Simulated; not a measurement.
A series of calculations on H$_{3}$CS$_{2}$N

### Relaxation

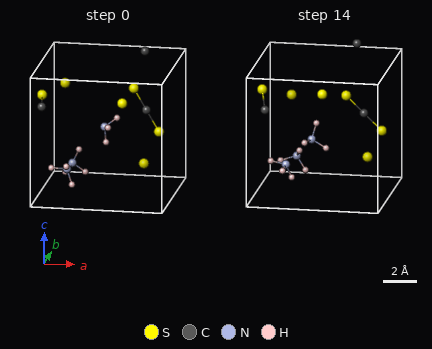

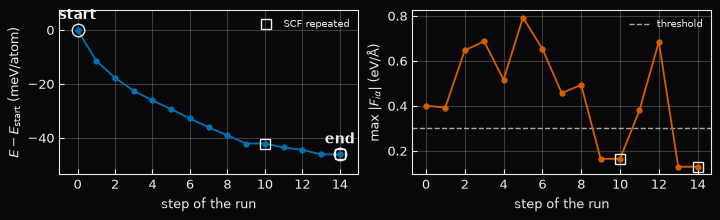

First and last geometry of a relaxation of an amorphous cell of composition H3CS2N, with the history of the run. The picture is a ball-and-stick view of the cell of the calculation (origin shifted), seen slightly off an axis.

The cell holds 3 CS2 + 3 NH3. The run prepares the start of a later molecular dynamics calculation, from a guessed geometry.

Theory: DFT PBE, scalar-relativistic, plane waves, PAW. Settings: plane-wave cutoff 420 eV; k-point mesh 1 × 1 × 1; occupations fermi dirac; smearing width 0.02 eV; no spin polarisation; atoms relaxed in a fixed cell; force threshold 0.3 eV/Å; at most 15 steps.

Did the run converge, and what did it change?

It converged. The energy falls by 46.1 meV per atom in 12 accepted moves (14 points after the start). The largest force component goes from 0.4 to 0.13 eV/Å. 2 steps only repeated the SCF at the same geometry. The forces were under the threshold at step 9 (counted from 0), but the run went on from there. An H atom moves most: 1.54 Å roughly along [−1 0 −1]. Largest moves by element: H 1.54 Å, S 1.15 Å, N 0.98 Å, C 0.53 Å. The cell doesn't change. Some distances before and after: H–N 1.017 → 1.034 Å.

Limits of the set-up: the program's low-accuracy preset was used; the periodic images lie only 8.2 Å apart, so the values are limited by the cell's size.

### Dynamics

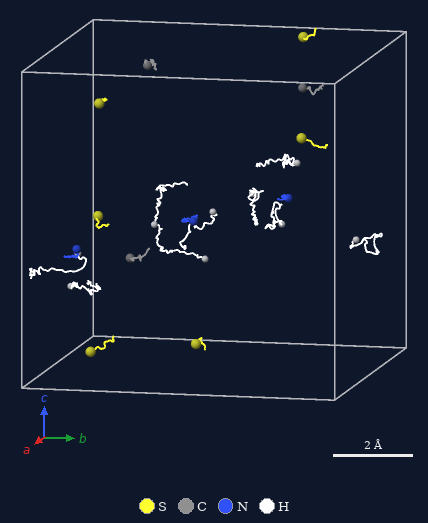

First-principles dynamics of a periodic cell with 3 CS2 + 3 NH3 at 0.856 g/cm³, 150 fs long. Lines trace each atom's path, in the colour of its element; spheres stand at the starting positions. Seen slightly off an axis in the simulation cell.

Level of theory: DFT PBE, scalar-relativistic, plane waves, PAW. Settings: plane-wave cutoff 420 eV; k-point mesh 1 × 1 × 1; Fermi-Dirac smearing 0.02 eV; low-accuracy preset; Langevin thermostat (NVT); set temperature 400 K; time step 0.5 fs; friction 0.02 per fs.

> Describe the motion.

Root-mean-square distances from the starting positions over the second half, with the common drift of all atoms taken out: H 0.92 Å, S 0.47 Å, N 0.46 Å, C 0.37 Å. The heavy atoms stay within a fraction of a molecule's size of their starting places, while the hydrogen atoms travel further, as molecules turn; so short a run doesn't tell a liquid from a solid.

Limits of the set-up: the program's low-accuracy preset was used; the periodic images lie only 8.2 Å apart, so the values are limited by the cell's size.

### Dynamics

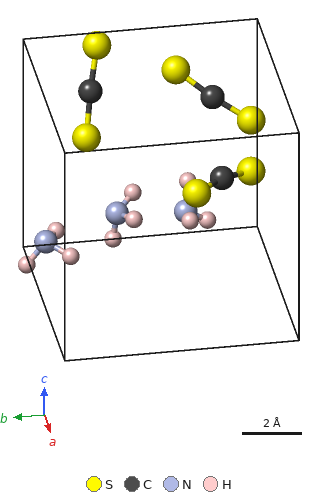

Starting frame of a dynamics run of a periodic cell with 3 CS2 + 3 NH3 at 0.856 g/cm³. It starts from the last geometry of an earlier run, with fresh velocities. The picture is a ball-and-stick view of the simulation cell, seen from a free direction.

These are results of DFT PBE, scalar-relativistic, plane waves, PAW, not measurements.

Input
```yaml
accuracy: low
crystal:
  lattice:
    - [8.153795, 0.0, 0.0]
    - [0.0, 8.153795, 0.0]
    - [0.0, 0.0, 8.153795]
  atoms:
    - { symbol: S, position: [0.12248355, 0.70375562, 1.00712436] }
    - { symbol: C, position: [0.21149278, 0.74742249, 0.83917011] }
    - { symbol: S, position: [0.30736155, 0.7811687, 0.67184727] }
    - { symbol: S, position: [-0.05902961, 0.24428995, 0.15093594] }
    - { symbol: C, position: [0.05649408, 0.15762208, 0.27904793] }
    - { symbol: S, position: [0.18474016, 0.05643588, 0.37243671] }
    - { symbol: S, position: [0.56920966, 0.12443288, 0.83518514] }
    - { symbol: C, position: [0.49743087, 0.27652067, 0.92202387] }
    - { symbol: S, position: [0.43039633, 0.42123722, 1.03009756] }
    - { symbol: "N", position: [0.65576255, 0.41929627, 0.47318688] }
    - { symbol: H, position: [0.74879828, 0.34293828, 0.47433408] }
    - { symbol: H, position: [0.58672227, 0.39831488, 0.57896097] }
    - { symbol: H, position: [0.57450422, 0.38617823, 0.37991452] }
    - { symbol: "N", position: [0.56435834, 7.204e-05, 0.33318523] }
    - { symbol: H, position: [0.64235708, -0.0296727, 0.4266618] }
    - { symbol: H, position: [0.5736412, -0.10417814, 0.25786031] }
    - { symbol: H, position: [0.62228349, 0.09253605, 0.26327012] }
    - { symbol: "N", position: [0.81686386, 0.74135627, 0.58346549] }
    - { symbol: H, position: [0.91603352, 0.77622784, 0.51874097] }
    - { symbol: H, position: [0.83671519, 0.67784629, 0.68841414] }
    - { symbol: H, position: [0.75655213, 0.65821, 0.512773] }
basis:
  ecutwfc: 420.0
kpoints:
  mp_grid: { grid: [1, 1, 1] }
hamiltonian:
  xc: pbe
scf:
  occupations: { method: fermi_dirac, width: 0.02 }
  lower_state_search: "off"
md:
  timestep: 0.5
  n_steps: 400
  ensemble: nvt_langevin
  temperature: 400.0
  initial_velocities: maxwell_boltzmann
  seed: 492227
  friction: 0.05
```

Command:
```bash
dft run input.yaml --threads 1 --pin off --max-ram 3072MiB --backend cpu --events-out ev --progress --plain --runs-dir out
```

Q: Predict how the run goes.

A: Over the second half the temperature averages 431 K (spread ±65 K). The potential energy in the second half lies on average 14.2 meV per atom above the first frame. Root-mean-square distances from the starting positions over the second half, with the common drift of all atoms taken out: H 0.96 Å, N 0.33 Å, S 0.31 Å, C 0.29 Å. The heavy atoms stay within a fraction of a molecule's size of their starting places, while the hydrogen atoms travel further, as molecules turn; so short a run doesn't tell a liquid from a solid.

Along the run (each row but the first and the last is the mean over the interval that it begins):

```
time (fs)  potential energy (meV/atom)  T (K)
      0.0                          0.0    381
     33.0                         15.0    416
     66.0                         13.7    426
     99.0                         12.6    417
    132.0                         11.6    423
    165.0                         19.4    443
    198.0                          2.7    583
```

The paths of the atoms:

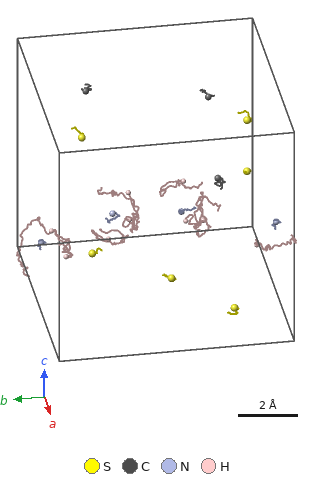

Limits of the set-up: the program's low-accuracy preset was used; the periodic images lie only 8.2 Å apart, so the values are limited by the cell's size.

Cost: 17 min on 1 thread of Arm Neoverse V1, with other jobs on the host, peak memory 0.5 GiB.
